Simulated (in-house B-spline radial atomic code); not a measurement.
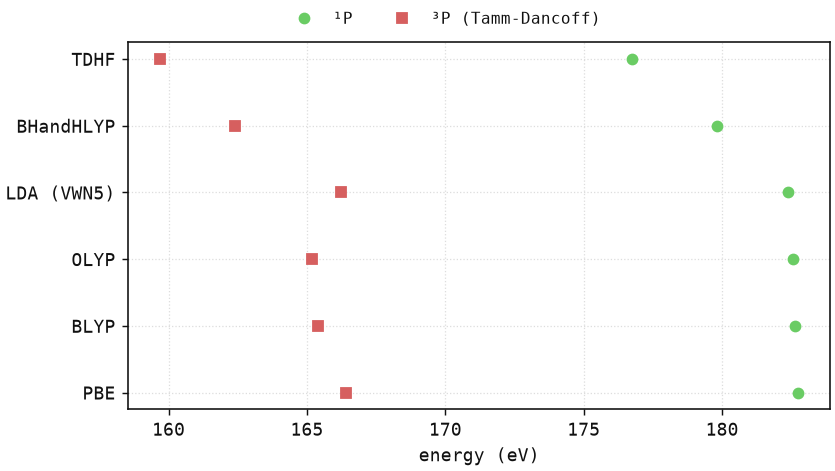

Es³⁷⁺ (Z = 99), configuration [Kr] 4d10 4f14 5s2. All runs are linear response, scalar-relativistic (spin-free X2C), without spin-orbit coupling, computed with an in-house B-spline radial code. The plot shows the lowest ¹P (full response) and ³P (Tamm-Dancoff) excitations, 5s→5p, by BHandHLYP, BLYP, LDA (VWN5), OLYP, PBE and TDHF.

How far do the methods spread?

The ¹P energy runs from 176.8 eV (TDHF) to 182.8 eV (PBE), the ³P energy from 159.7 eV (TDHF) to 166.4 eV (PBE). The gap between the two (full singlet less Tamm-Dancoff triplet) is smallest for LDA (VWN5) (16.2 eV) and largest for BHandHLYP (17.4 eV).

Cost: 6 timed runs behind this took 3.1 to 5 s of wall time each (median 3.7 s), on one thread of Arm Neoverse N1. The hosts were shared, so the times are rough.
